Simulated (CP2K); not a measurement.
# GeSiH3SF (SMILES F[SiH]1[S][GeH2]1): MNDO

Aim: the energy difference between two shapes of GeSiH3SF at MNDO, from 2 runs. 

The results are computed with CP2K 2026.2.

1 further run of the same task is left out (set aside as unsound or not needed).

### Step 1. The system as given

GeSiH3SF: 7 atoms, total charge 0, spin state singlet. As SMILES, `F[SiH]1[S][GeH2]1`. The shape comes from GFN2-xTB, which is rough for such elements, and wasn't checked as a minimum.

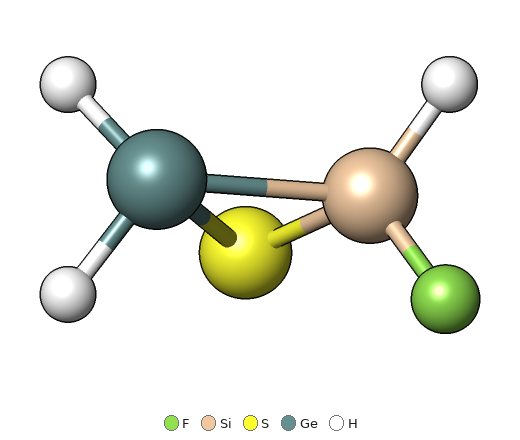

The structure, seen from a chosen angle (fluorine green, silicon light orange, sulfur yellow, germanium teal, hydrogen white).

### Step 2. A single-point energy at MNDO

File job.inp:

```
&FORCE_EVAL
  METHOD QUICKSTEP
  &DFT
    &QS
      METHOD MNDO
      EPS_DEFAULT 1.0E-10
      &SE
        &COULOMB
          CUTOFF [angstrom] 50
          RC_RANGE [angstrom] 0
        &END COULOMB
        &EXCHANGE
          CUTOFF [angstrom] 50
          RC_RANGE [angstrom] 0
        &END EXCHANGE
      &END SE
    &END QS
    &POISSON
      PERIODIC NONE
      POISSON_SOLVER ANALYTIC
    &END POISSON
    &SCF
      SCF_GUESS ATOMIC
      EPS_SCF 1.0E-07
      MAX_SCF 80
      ADDED_MOS 8
      &DIAGONALIZATION
        ALGORITHM STANDARD
      &END DIAGONALIZATION
      &MIXING
        METHOD DIRECT_P_MIXING
        ALPHA 0.4
      &END MIXING
    &END SCF
    &PRINT
      &MOMENTS
        PERIODIC F
        REFERENCE COM
        MAX_MOMENT 1
      &END MOMENTS
      &MO ON
        ENERGIES T
        OCCUPATION_NUMBERS T
        NDIGITS 6
        &EACH
          QS_SCF 0
        &END EACH
        ADD_LAST NUMERIC
      &END MO
      &HIRSHFELD OFF
      &END HIRSHFELD
    &END PRINT
  &END DFT
  &SUBSYS
    &CELL
      ABC 10.6 11.8 10.9
      PERIODIC NONE
    &END CELL
    &COORD
      UNIT bohr
      F     -0.8003557    -3.0680837     3.1281959
      Si     0.3975228    -2.1608451     0.4955618
      S     -1.9077352    -1.0061091    -2.4001034
      Ge     0.2850463     2.2846033     0.1411247
      H      2.8097393    -3.4224641     0.4025873
      H     -2.1455006     3.8269411     0.4690867
      H      1.3612831     3.5459577    -2.2364531
    &END COORD
    &TOPOLOGY
      &CENTER_COORDINATES
      &END CENTER_COORDINATES
    &END TOPOLOGY
  &END SUBSYS
&END FORCE_EVAL
&GLOBAL
  PROJECT job
  RUN_TYPE ENERGY
  PRINT_LEVEL MEDIUM
&END GLOBAL
```

The run is started by

```bash
$ OMP_NUM_THREADS=1 cp2k.psmp job.inp > job.out
```

The log of the run:

```text
CP2K| version string:                                       CP2K version 2026.2
[...]
 GLOBAL| Method name                                                        CP2K
[...]
 GLOBAL| Run type                                                         ENERGY
[...]
 *** WARNING in qs_environment.F:2210 :: More added MOs requested than     ***
 *** available. The full set of unoccupied MOs will be used. Use           ***
 *** 'ADDED_MOS -1' to always use all available MOs and to get rid of this ***
[...]
                             - Atoms:                                          7
[...]
                             - Spherical basis functions:                     19
[...]
 Number of electrons:                                                         24
[...]
     1 P_Mix/Diag. 0.40E+00    0.0     0.71710958       -30.3167917809 -3.03E+01
[...]
    24 DIIS/Diag.  0.56E-07    0.0     0.00000006       -33.6983471702 -8.53E-14
  *** SCF run converged in    24 steps ***
  Core-core repulsion energy [eV]:                           1179.37223639171452
  Core Hamiltonian energy [eV]:                             -1522.78422554489566
  Two-electron integral energy [eV]:                        -1147.13334205438559
  Electronic energy [eV]:                                   -2096.35089657208846
  Total energy [eV]:                                         -916.97866018037382
  Atomic reference energy [eV]:                               916.56128020579911
  Heat of formation [kcal/mol]:                                -9.62501163034656
[...]
 SE_DIPOLE| Moment [Debye]         -4.10256416      -0.78639943      -3.03457617
 SE_DIPOLE| Derivative [a.u.]       0.00000000       0.00000000       0.00000000
 ENERGY| Total FORCE_EVAL ( QS ) energy [hartree]            -33.698347170220728
[...]
```

Wall time 1.2 s (1 thread of AMD EPYC 7R43 (Zen 3), shared host); peak memory 0.18 GiB.

### Step 3. The distorted shape at the same level

File mol.inp:

```
&GLOBAL
    PROJECT mol
    RUN_TYPE ENERGY
    PRINT_LEVEL MEDIUM
&END GLOBAL

&FORCE_EVAL
    METHOD QUICKSTEP
    &DFT
        CHARGE 0
        MULTIPLICITY 1
        &QS
            METHOD MNDO
            EPS_DEFAULT 1.0E-10
            &SE
                &COULOMB
                    CUTOFF [angstrom] 50
                    RC_RANGE [angstrom] 0
                &END COULOMB
                &EXCHANGE
                    CUTOFF [angstrom] 50
                    RC_RANGE [angstrom] 0
                &END EXCHANGE
            &END SE
        &END QS
        &POISSON
            PERIODIC NONE
            POISSON_SOLVER ANALYTIC
        &END POISSON
        ! self-consistent field
        &SCF
            SCF_GUESS ATOMIC
            EPS_SCF 1.0E-07
            MAX_SCF 80
            ADDED_MOS 8
            &DIAGONALIZATION
                ALGORITHM STANDARD
            &END DIAGONALIZATION
            &MIXING
                METHOD DIRECT_P_MIXING
                ALPHA 0.4
            &END MIXING
        &END SCF
        ! extra output
        &PRINT
            &MOMENTS
                PERIODIC F
                REFERENCE COM
                MAX_MOMENT 1
            &END MOMENTS
            &MO ON
                ENERGIES T
                OCCUPATION_NUMBERS T
                NDIGITS 6
                &EACH
                    QS_SCF 0
                &END EACH
                ADD_LAST NUMERIC
            &END MO
            &HIRSHFELD OFF
            &END HIRSHFELD
        &END PRINT
    &END DFT
    &SUBSYS
        ! vacuum box
        &CELL
            ABC [angstrom] 10.7 11.8 11
            PERIODIC NONE
        &END CELL
        &COORD
            UNIT bohr
            F     -0.9011991    -3.0877917     3.2222646
            Si     0.4145076    -2.2223708     0.5028486
            S     -1.9155058    -0.9175868    -2.4945727
            Ge     0.2898141     2.1074112     0.2059329
            H      2.8518273    -3.3602675     0.4690300
            H     -2.2835772     3.7666890     0.3779188
            H      1.2968246     3.5640405    -2.1193713
        &END COORD
        &TOPOLOGY
            &CENTER_COORDINATES
            &END CENTER_COORDINATES
        &END TOPOLOGY
    &END SUBSYS
&END FORCE_EVAL
```

The run is started by

```bash
$ OMP_NUM_THREADS=1 cp2k.psmp -i mol.inp -o mol.out
```

The log of the run:

```text
CP2K| version string:                                       CP2K version 2026.2
[...]
 GLOBAL| Method name                                                        CP2K
[...]
 GLOBAL| Run type                                                         ENERGY
[...]
 *** WARNING in qs_environment.F:2210 :: More added MOs requested than     ***
 *** available. The full set of unoccupied MOs will be used. Use           ***
 *** 'ADDED_MOS -1' to always use all available MOs and to get rid of this ***
[...]
                             - Atoms:                                          7
[...]
                             - Spherical basis functions:                     19
[...]
 Number of electrons:                                                         24
[...]
     1 P_Mix/Diag. 0.40E+00    0.0     0.74187603       -30.3677107596 -3.04E+01
[...]
    22 DIIS/Diag.  0.55E-07    0.0     0.00000010       -33.6802511994 -2.42E-13
  *** SCF run converged in    22 steps ***
  Core-core repulsion energy [eV]:                           1168.18028044630432
  Core Hamiltonian energy [eV]:                             -1521.47943468774088
  Two-electron integral energy [eV]:                        -1126.37417906182282
  Electronic energy [eV]:                                   -2084.66652421865228
  Total energy [eV]:                                         -916.48624377234808
  Atomic reference energy [eV]:                               916.56128020579911
  Heat of formation [kcal/mol]:                                 1.73038139983023
[...]
 SE_DIPOLE| Moment [Debye]         -4.19107651      -0.23716601      -2.71147404
 SE_DIPOLE| Derivative [a.u.]       0.00000000       0.00000000       0.00000000
 ENERGY| Total FORCE_EVAL ( QS ) energy [hartree]            -33.680251199408602
[...]
```

Run time: 1.2 s. Hardware: 1 thread of AMD EPYC 7R43 (Zen 3), shared host; peak memory 0.18 GiB.

### Step 4. Results

Level: MNDO.

| quantity | value |
| --- | --- |
| first shape: total energy | -33.69835 Eh |
| first shape: dipole moment | 5.16 D |
| first shape: HOMO energy | -8.83 eV |
| first shape: LUMO energy | -1.48 eV |
| first shape: HOMO–LUMO gap | 7.35 eV |
| first shape: heat of formation | -9.6 kcal/mol |
| distorted shape: total energy | -33.68025 Eh |
| distorted shape: dipole moment | 5.00 D |
| distorted shape: HOMO energy | -9.01 eV |
| distorted shape: LUMO energy | -1.51 eV |
| distorted shape: HOMO–LUMO gap | 7.50 eV |
| distorted shape: heat of formation | 1.7 kcal/mol |
| energy change with the atoms displaced | 0.492 eV |

With the atoms displaced the energy rises by 0.49 eV (11.4 kcal/mol). The first shape isn't relaxed at this level, so the change isn't measured from a minimum.
